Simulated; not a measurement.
CH$_{5}$Al···H$_{2}$O

The calculation's input:

```
crystal:
  periodic: [false, false, false]
  atoms:
    - { symbol: Al, position_ang: [0.0, 0.0, 0.0] }
    - { symbol: C, position_ang: [0.0, 0.0, 2.32] }
    - { symbol: H, position_ang: [-0.9996, -0.3092, 2.6905] }
    - { symbol: H, position_ang: [0.7676, -0.7111, 2.6905] }
    - { symbol: H, position_ang: [0.232, 1.0203, 2.6905] }
    - { symbol: H, position_ang: [1.351, 0.0, -0.78] }
    - { symbol: H, position_ang: [-1.351, 0.0, -0.78] }
    - { symbol: O, position_ang: [-0.2664, -1.9558, 0.6559] }
    - { symbol: H, position_ang: [-0.6698, -2.5085, -0.087] }
    - { symbol: H, position_ang: [-0.1747, -1.283, 1.815] }
basis:
  gaussian: { orbitals: "6-31G*" }
hamiltonian:
  xc: pbe0
  dispersion: d4
relax:
  f_tol: 0.15
  max_steps: 25
  restrain:
    - { distance: [0, 7], at: 2.98, k: 30.0 }
    - { distance: [9, 1], at: 2.31, k: 30.0 }
    - { distance: [0, 1], at: 1.97, k: 30.0 }
    - { distance: [9, 7], at: 1.01, k: 30.0 }
output:
  orbitals: {}
```

Run with:

```sh
dft run input.yaml --threads 1 --pin off --max-ram 2048MiB --backend cpu --events-out ev --progress --plain --runs-dir out
```

The fields are those of the run's last geometry, not of the input's.

Not at a stationary point (largest force 1.0 eV/Å).

Computed with RKS PBE0-D4/6-31G*.

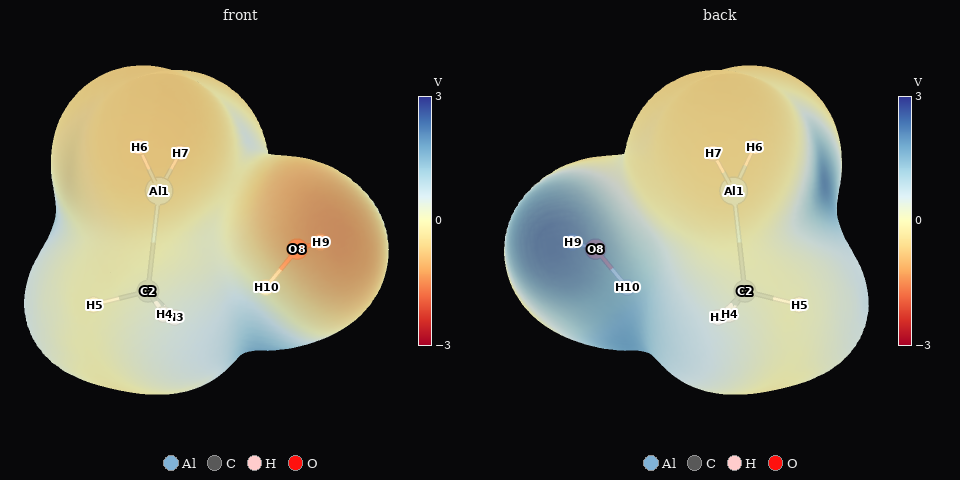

Figure 1. The molecular electrostatic potential painted on the density surface at 0.001 e/bohr³, seen from the front and from behind; red is negative and blue positive.

**Describe the electrostatic potential map.**

The most negative region (about −1.3 V) lies over O8, the most positive (about +2.2 V) over H9. O8 is a likely acceptor of a hydrogen bond.

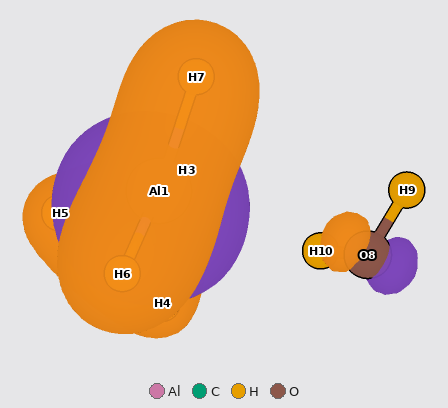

Figure 2. The HOMO at ±0.1 Å⁻³ᐟ² (orange and purple are the two phases), seen from one side.

**Where does this orbital lie, and at what energy?**

Its weight (Hirshfeld) is mainly on C2 (about 45 %), Al1 (about 25 %), H6 (about 10 %) and H7 (about 10 %). Its energy is −7.92 eV.

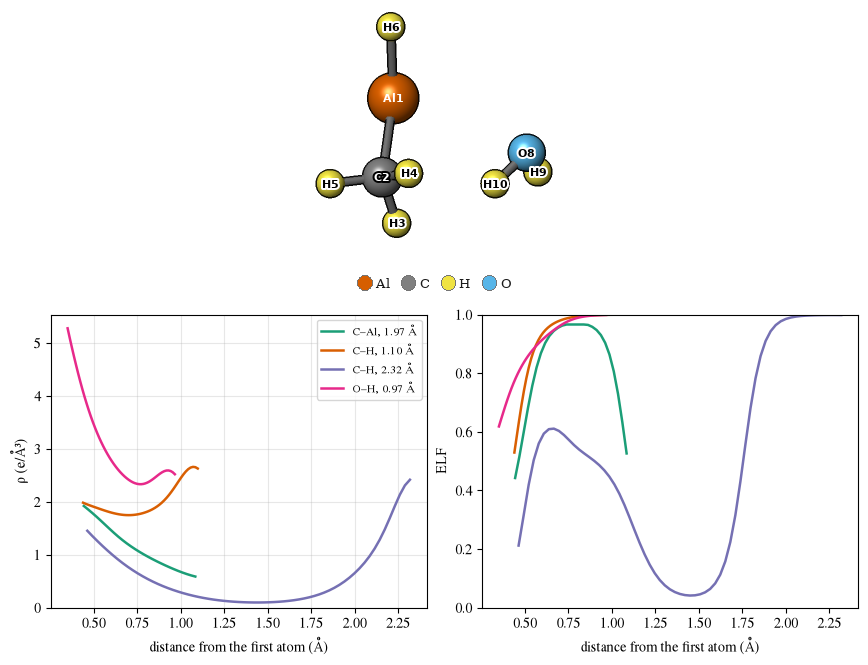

Figure 3. Electron density and electron localisation function along straight lines between neighbouring atoms. The curves leave out the atomic cores. The structure is drawn too.

**Compare the contacts.**

C–Al (1.97 Å): ρ is about 0.69 e/Å³ halfway; the ELF peaks at about 0.95 in the valence shell of C, 0.7 Å from its nucleus, and is about 0.85 at the midpoint.
C–H (1.10 Å): ρ at the midpoint is about 1.8 e/Å³; the ELF climbs to about 1 towards the hydrogen, as it does in any bond to H (a covalent bond by its length).
C2···H10 (2.32 Å): the density falls to about 0.1 e/Å³ on the way; the ELF dips to about 0.05 between them.
O–H (0.97 Å): the density is about 3.6 e/Å³ at the midpoint; the ELF climbs to about 1 towards the hydrogen; an ordinary covalent bond to hydrogen.

Time and hardware: the PBE0-D4/6-31G* relaxation behind this (10 atoms in its input) took 22 s on one thread of Intel Xeon Platinum 8375C (Ice Lake), with a peak memory of 0.15 GiB. The host was shared, and the program was a development build.
